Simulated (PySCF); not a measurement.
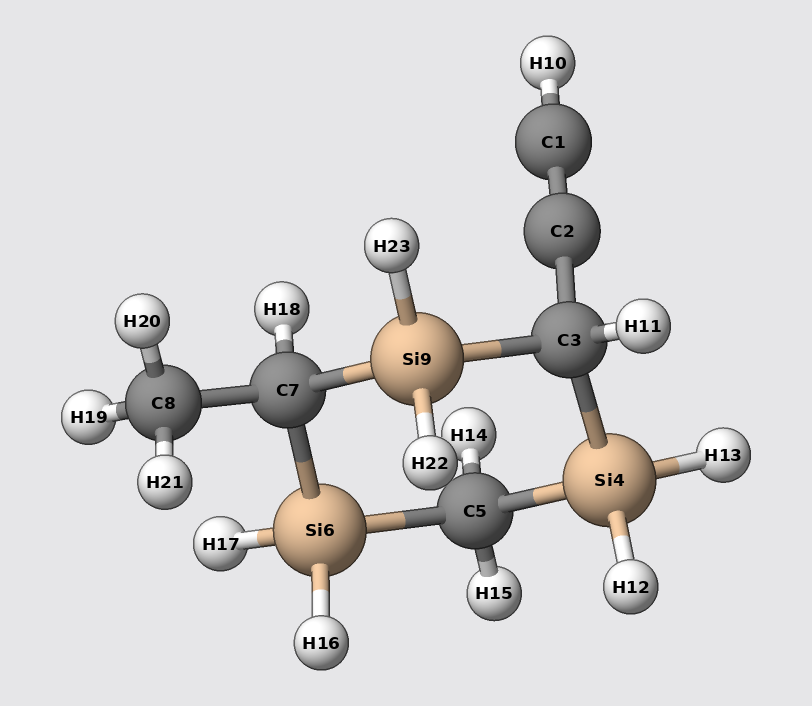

Every bond is drawn as one stick. The computed structure is the end point of a GFN2-xTB optimisation. No frequency run is at hand to confirm it as a minimum. Method: PBE0/pcSseg-1 (PySCF 2.14.0).

Question: Which bond between heavy atoms has the highest Mayer bond order?

Answer: C1–C2, 2.50, at a length of 1.199 Å.

List the Mayer bond orders of C1–C2, C2–C3, C3–Si4, C3–Si9, Si4–C5, C5–Si6, Si6–C7, C7–C8, C7–Si9 (bonds between heavy atoms, one of each equivalent set).

| bond | Mayer order | length (Å) |
| --- | --- | --- |
| C1–C2 | 2.50 | 1.199 |
| C2–C3 | 1.00 | 1.438 |
| C3–Si4 | 0.84 | 1.912 |
| C3–Si9 | 0.84 | 1.912 |
| Si4–C5 | 0.93 | 1.896 |
| C5–Si6 | 0.91 | 1.899 |
| Si6–C7 | 0.88 | 1.906 |
| C7–C8 | 1.03 | 1.527 |
| C7–Si9 | 0.89 | 1.902 |

The geometry is semi-empirical. Around Si such bond lengths and angles can be off by a tenth of an ångström or more and by several degrees, and values that hang on the shape move with them.

Run time: the PBE0/pcSseg-1 NMR shielding run behind this (23 atoms in its input) took 73 s of wall time on one thread of Arm Neoverse V1, with a peak memory of 1.1 GiB. The host was shared, so the time is rough.
